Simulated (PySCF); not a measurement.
Run report: C5H13AlO, NMR shielding calculation

C5H13AlO (AlEt2(OMe)), SMILES C[CH2][Al]([CH2]C)[O]C, computed with GIAO PBE0/pcSseg-1 Al:pcSseg-2 NMR shielding, non-relativistic, gas phase (PySCF 2.14.0).

The geometry comes from this level: PBE0-D3(BJ)/def2-SVP. It belongs to a series of runs on one base structure; here: one ligand: Et to OMe. Figures and captions count atoms from 1; the log counts them from 0 in places.

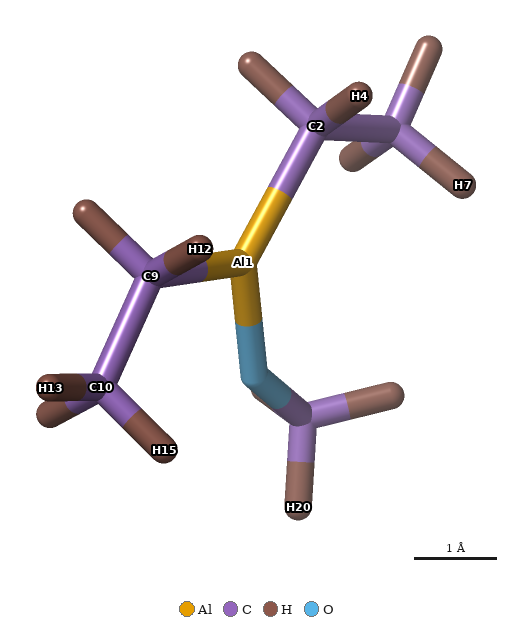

*The structure as given in the input (stick view, seen at a tilt; atoms are numbered from 1 in the order of the input). Sticks mark near contacts.*

Bond lengths as drawn: Al–C 1.96 to 1.97 Å, Al–O 1.70 Å, C–C 1.53 Å, C–H 1.10 to 1.11 Å and C–O 1.38 Å.

**Summary**

- outcome: converged
- total energy: −515.597251 hartree
- HOMO: −6.92 eV
- LUMO: −0.07 eV
- dipole moment: 0.88 D
- isotropic shielding, Al: 359.7 ppm
- isotropic shielding, C: 129.7 to 182.6 ppm
- isotropic shielding, H: 27.2 to 31.3 ppm
- isotropic shielding, O: 279.7 ppm
- hardware: 1 CPU thread, shared host
- wall time: 41 s
- peak memory: 1.1 GiB

**The input**
```
{"job": {"kind": "nmr", "xc": "PBE0", "basis": {"default": "pcSseg-1", "Al": "pcSseg-2"}}, "charge": 0, "multiplicity": 1}
Al     0.037663     0.349345    -0.114748
C      1.974447     0.074407    -0.305690
C      2.532220    -1.292458     0.091427
H      2.487087     0.878575     0.255609
H      2.219652     0.293303    -1.363585
H      3.617618    -1.373799    -0.086864
H      2.367481    -1.506301     1.160091
H      2.052461    -2.111153    -0.469511
C     -0.825887     2.079404    -0.429413
C     -2.336815     2.146216    -0.213863
H     -0.569005     2.386688    -1.461926
H     -0.310428     2.826745     0.204341
H     -2.747112     3.148515    -0.423024
H     -2.871938     1.432497    -0.859658
H     -2.611066     1.891713     0.822050
O     -0.995643    -0.934948     0.313984
C     -1.026193    -2.271965     0.667480
H     -0.243722    -2.538247     1.403413
H     -0.886549    -2.934569    -0.207634
H     -2.001849    -2.529828     1.116849
```

The first line tells a small driver script what to run in PySCF; the rest is the geometry in Å.

Launch command:
```bash
OMP_NUM_THREADS=1 python <driver script> task.json out
```

**Log**
```
coarse grid: 16200 points
cycle   1  E = -515.3961933810  dE =  3.075e-01  |g| = 8.447e-01  |ddm| = 3.677e+00
cycle   2  E = -515.1566526632  dE =  2.395e-01  |g| = 1.383e+00  |ddm| = 1.714e+00
cycle   3  E = -515.5393348779  dE = -3.827e-01  |g| = 1.817e-01  |ddm| = 1.200e+00
cycle   4  E = -515.5459318278  dE = -6.597e-03  |g| = 5.367e-02  |ddm| = 1.669e-01
cycle   5  E = -515.5466263532  dE = -6.945e-04  |g| = 6.075e-03  |ddm| = 4.134e-02
cycle   6  E = -515.5466340753  dE = -7.722e-06  |g| = 1.088e-03  |ddm| = 6.235e-03
final grid: 148976 points
cycle   7  E = -515.5972172764  dE = -2.893e-05  |g| = 1.255e-02  |ddm| = 2.479e-02
cycle   8  E = -515.5971834746  dE =  3.380e-05  |g| = 1.832e-02  |ddm| = 1.942e-02
cycle   9  E = -515.5972499474  dE = -6.647e-05  |g| = 1.883e-03  |ddm| = 1.194e-02
cycle  10  E = -515.5972506895  dE = -7.422e-07  |g| = 1.281e-04  |ddm| = 1.427e-03
cycle  11  E = -515.5972506926  dE = -3.116e-09  |g| = 5.461e-05  |ddm| = 1.618e-04
cycle  12  E = -515.5972506932  dE = -6.044e-10  |g| = 1.573e-05  |ddm| = 5.012e-05
```

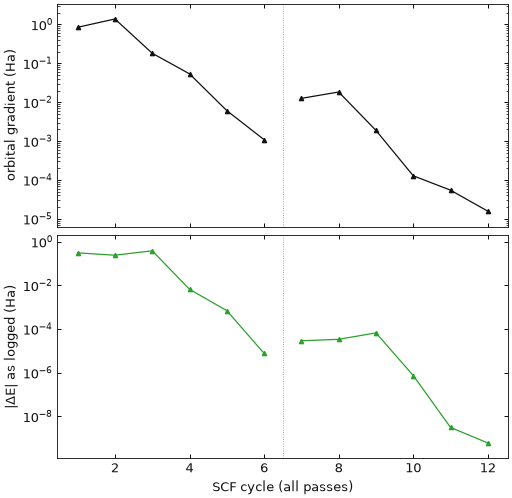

*Convergence of the self-consistent field: orbital gradient and size of the energy change against the SCF cycle. The dotted line marks the change from a coarse to the final integration grid.*

The first 6 cycles use a coarse grid, the final grid takes over at cycle 7, and the field converges after 12 cycles in all.

```
converged SCF energy = -515.5972506932

GIAO shielding tensors (ppm)
atom      isotropic    diamagn.    paramagn.     s11        s22        s33       span
  0 Al     359.658     800.980    -441.322    287.111    337.865    453.999    166.889
  1 C      181.030     254.002     -72.971    164.725    178.462    199.905     35.180
  2 C      173.585     244.696     -71.111    167.102    169.672    183.980     16.878
  3 H       31.156      32.368      -1.212     26.671     30.185     36.611      9.940
  4 H       31.196      32.397      -1.201     26.803     30.147     36.637      9.833
  5 H       29.987      27.016       2.972     24.715     27.618     37.629     12.914
  6 H       30.197      30.095       0.102     26.198     28.555     35.837      9.638
  7 H       30.097      30.268      -0.171     25.863     28.934     35.493      9.630
  8 C      182.603     254.035     -71.432    164.724    181.194    201.891     37.167
  9 C      174.474     243.050     -68.576    168.002    170.222    185.197     17.194
 10 H       31.297      32.236      -0.939     26.804     30.259     36.829     10.025
 11 H       31.294      32.274      -0.980     26.744     30.275     36.864     10.120
 12 H       30.200      26.340       3.860     24.858     27.806     37.935     13.076
 13 H       30.308      29.355       0.953     25.817     29.044     36.063     10.246
 14 H       30.350      29.381       0.969     25.956     28.954     36.140     10.184
 15 O      279.745     398.789    -119.044    174.401    309.627    355.208    180.806
 16 C      129.712     240.229    -110.518    102.768    104.790    181.577     78.809
 17 H       27.150      29.258      -2.107     22.788     25.837     32.826     10.038
 18 H       27.216      28.583      -1.367     23.415     24.743     33.489     10.074
 19 H       27.319      27.456      -0.137     22.948     25.152     33.857     10.908
```

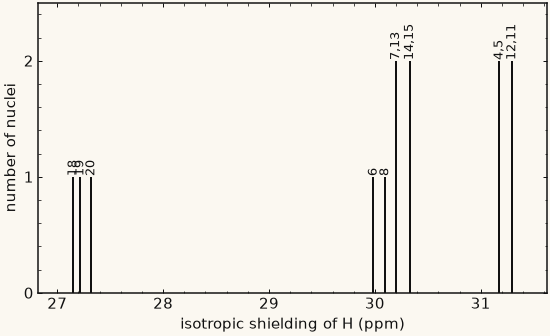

*Isotropic shieldings of the hydrogen nuclei in this fixed geometry, labelled by atom number; shielding grows to the right, so chemical shift grows to the left.*

The least shielded is H18 (27.2 ppm), the most shielded H11 (31.3 ppm).

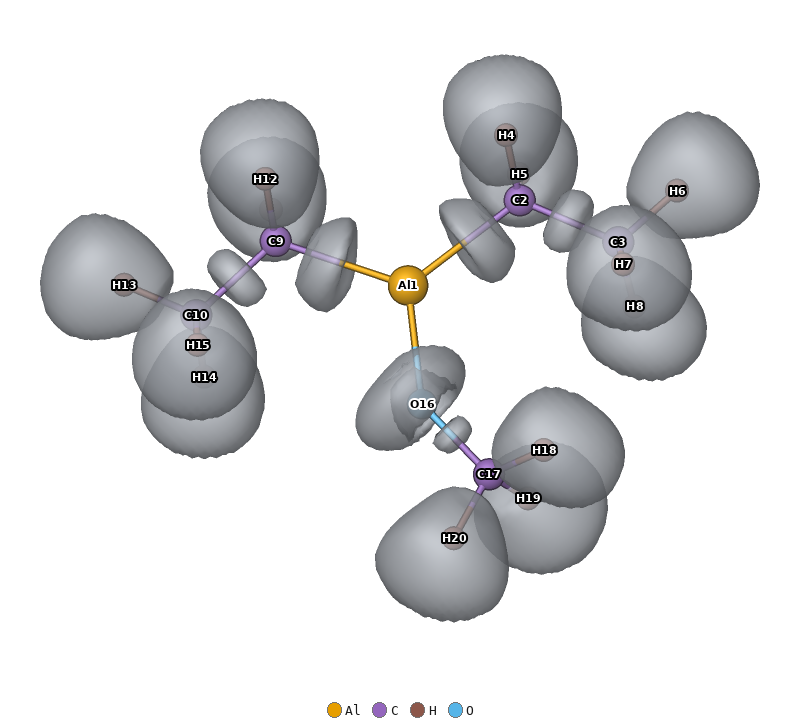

*Isosurface of the ELF at 0.8 (grey), seen at an oblique angle. Core shells and regions of very low density are left out.*

Values along some short contacts:

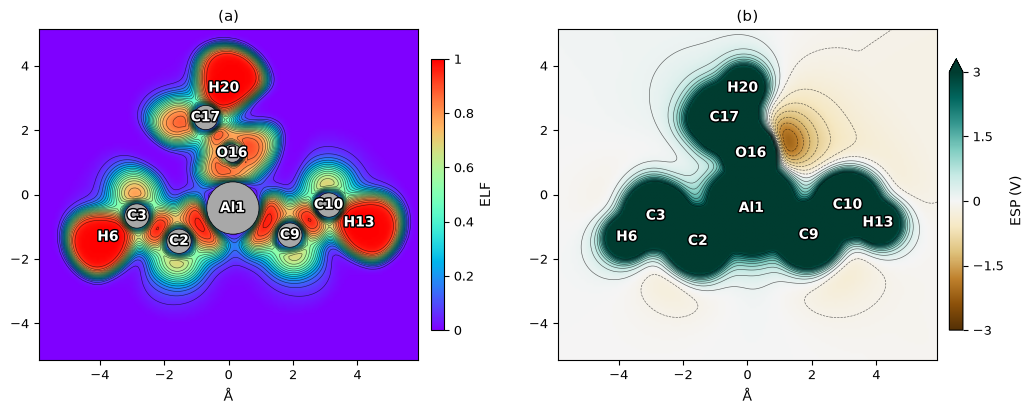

*(a) ELF; (b) molecular electrostatic potential on the plane of atoms C9, C10 and H13. Grey discs, where drawn, cover atomic cores.*

The section cuts through Al, C, H and O sites. C–O (1.38 Å): the ELF peaks at about 0.90 between the atoms (a polar covalent bond). C–C (1.53 Å): the ELF peaks at about 0.95 between the atoms, which marks a shared electron pair. Al–O (1.70 Å): the ELF peaks at about 0.85 in the valence shell of O, 0.6 Å from its nucleus, and is about 0.45 at the midpoint. C–H (1.10 Å): the ELF climbs to about 1 towards the hydrogen, as it does in any bond to H; a covalent bond by its length.

Hardware: one thread of Arm Neoverse V1. The machine was shared with other jobs.
